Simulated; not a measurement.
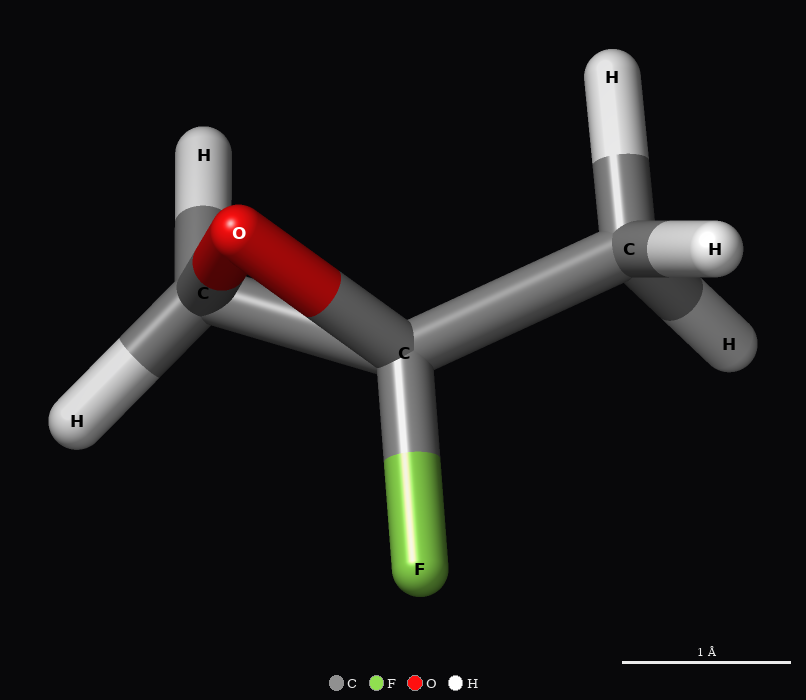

The picture shows the input geometry.

Input file:

```yaml
crystal:
  periodic: [false, false, false]
  atoms:
    - {symbol: C, position_ang: [-0.816183, -0.966444, 0.009610]}
    - {symbol: C, position_ang: [0.304791, -0.050369, -0.344035]}
    - {symbol: F, position_ang: [1.284660, -0.709112, -1.023010]}
    - {symbol: C, position_ang: [0.707237, 1.141476, 0.382103]}
    - {symbol: O, position_ang: [0.006545, 1.189259, -0.873920]}
    - {symbol: H, position_ang: [-1.582176, -0.422784, 0.561503]}
    - {symbol: H, position_ang: [-0.451426, -1.794132, 0.619162]}
    - {symbol: H, position_ang: [-1.256526, -1.371342, -0.903687]}
    - {symbol: H, position_ang: [0.138780, 1.483436, 1.242812]}
    - {symbol: H, position_ang: [1.747396, 1.449012, 0.332461]}
basis:
  gaussian: {orbitals: "6-31G*"}
hamiltonian: {xc: {name: BLYP}}
md: {timestep: 1 fs, n_steps: 50, ensemble: nvt_nose_hoover, temperature: 1000, initial_velocities: maxwell_boltzmann, seed: 736}
```

It was started with:

```sh
dft run in.yaml --threads 4 --pin off --events-out ev --progress --plain --max-ram 10444MiB
```

Result (its end):

```
mean field -7952.40902434 eV, -292.2456413079 hartree, gradient 2.1e-5 eV, S^2 0.000000; 0 other end points of the search recorded, 0 dependent functions left out
the calculation of the forces begins
reference -7952.40924978 eV, -292.2456495927 hartree; 20, 20 occupied and 65, 65 virtual orbitals, 980 factors
980 factors; their error is unknown
mean field -7952.40902434 eV, -292.2456413079 hartree, gradient 2.1e-5 eV, S^2 0.000000; 1 other end points of the search recorded, 0 dependent functions left out
the calculation of the forces begins
reference -7952.40924978 eV, -292.2456495927 hartree; 20, 20 occupied and 65, 65 virtual orbitals, 980 factors
md step    50: t =    50.00 fs  T =   641.6 K  F+E_penalty+E_count = -7952.40902434 eV  E_kin = 0.663432 eV  conserved = -7951.81338398 eV  (51 SCF iters)
Total energy: -7952.40924978 eV, -292.2456495927 hartree
Atom 0 at    -0.872753    -0.984833     0.046551 Å, force     0.607644    -1.245907     0.358419 eV/Å
Atom 1 at     0.333122    -0.035704    -0.332087 Å, force    -1.782631    -1.215060     0.899927 eV/Å
Atom 2 at     1.307797    -0.665078    -1.074749 Å, force     0.452569    -0.777206     0.361641 eV/Å
Atom 3 at     0.726585     1.156367     0.460037 Å, force     1.082568    -0.816009    -1.113731 eV/Å
Atom 4 at    -0.000590     1.143097    -0.931435 Å, force     0.585886     1.763677     0.870353 eV/Å
Atom 5 at    -1.730171    -0.439685     0.508761 Å, force     0.511947     0.139898    -0.444298 eV/Å
Atom 6 at    -0.620488    -1.820869     0.848034 Å, force    -0.035976     1.345552    -1.635565 eV/Å
Atom 7 at    -1.214939    -1.468686    -0.922830 Å, force     0.183523     0.256395     0.987138 eV/Å
Atom 8 at     0.084742     1.540818     1.241950 Å, force    -0.120179     0.094165     0.298867 eV/Å
Atom 9 at     1.860020     1.302291     0.553187 Å, force    -1.485352     0.454495    -0.582751 eV/Å
Dipole moment:    -0.086918    -0.059393     0.468321 e Å
```

The run converged.

Run time: a run of the calculation behind this (10 atoms in its input) took 40 s of wall time on 4 threads of Arm Neoverse V1. The host was shared, and the program was a development build.
